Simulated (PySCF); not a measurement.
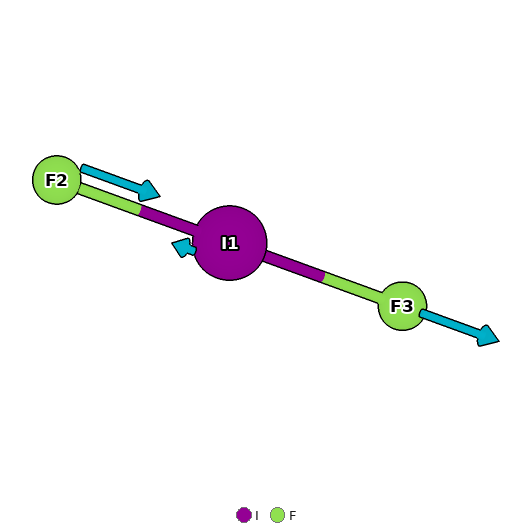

The arrows show one normal mode. The species has charge −1 and is a spin singlet. Harmonic vibrations computed with RKS-based PBE0, I def2-TZVPD with ECP28, F def2-TZVPD; scalar-relativistic core potentials; density fitting (PySCF 2.14.0) at a stationary point of the same level.

> Describe the motion.

Mostly out-of-phase stretching of 2 F–I bonds.

> At what wavenumber does it lie?

416 cm⁻¹, symmetry σu+ in D∞h, infrared intensity 348 km/mol; it is mode 3 of 4 counted from the lowest.

The PySCF run behind this (3 atoms in its input) took 22 s of wall time on 4 threads (processor not recorded).
